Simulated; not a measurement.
The calculation's input:

```
crystal:
  periodic: [false, false, false]
  atoms:
    - {symbol: C, position_ang: [0.822908, -0.161546, 1.110348]}
    - {symbol: O, position_ang: [0.021737, -0.897748, 0.212774]}
    - {symbol: In, position_ang: [-0.953388, -0.048025, -1.256970]}
    - {symbol: Cl, position_ang: [-2.145827, -1.362845, -2.710053]}
    - {symbol: Br, position_ang: [-0.888993, 2.387920, -1.461978]}
    - {symbol: H, position_ang: [0.614224, -0.503342, 2.129162]}
    - {symbol: H, position_ang: [1.884214, -0.334854, 0.900460]}
    - {symbol: H, position_ang: [0.645135, 0.920420, 1.076257]}
basis:
  gaussian: {orbitals: def2-TZVPP}
hamiltonian: {xc: pbe0, dispersion: d4}
output: {orbitals: {seedname: orbitals}}
```

Run with:

```sh
dft run in.yaml --threads 2 --pin off --events-out ev --progress --plain --max-ram 22528MiB --backend cpu
```

Geometry: PBE0-D4/def2-TZVP; core potentials replace the inner electrons of In.

Computed with RKS PBE0-D4/def2-TZVPP.

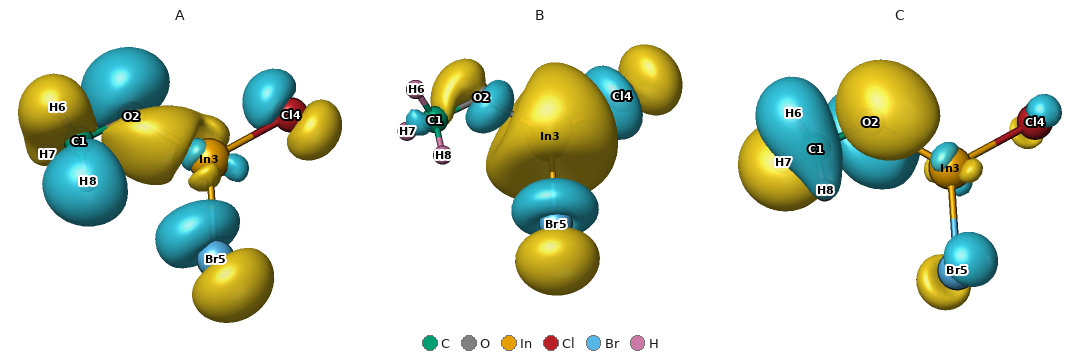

CH₃BrClInO (SMILES C[O][In]([Cl])[Br]). Three frontier orbitals at ±0.08 Å⁻³ᐟ² (yellow and cyan are the two phases), in no order.

> Order the three orbitals by energy and name them.

A is the HOMO−1 (−8.51 eV). Its weight (Hirshfeld) is mainly on O2 (about 50 %), Br5 (about 10 %), C1 (about 10 %), In3 (about 10 %) and H8 (about 10 %). C is the HOMO (−8.17 eV). By Hirshfeld shares it lies mainly on O2 (about 60 %), C1 (about 15 %), H7 (about 10 %) and In3 (about 5 %). B is the LUMO (−2.56 eV). It lies mainly on In3 (about 50 %), Br5 (about 20 %), Cl4 (about 15 %) and O2 (about 10 %).

> What is the HOMO–LUMO gap?

5.61 eV between the orbital energies.

The PBE0-D4/def2-TZVPP single point behind this (8 atoms in its input) took 8 s (wall time) on 2 threads of AMD EPYC 7R13. The host was shared, so the time is rough. The program was a development build.
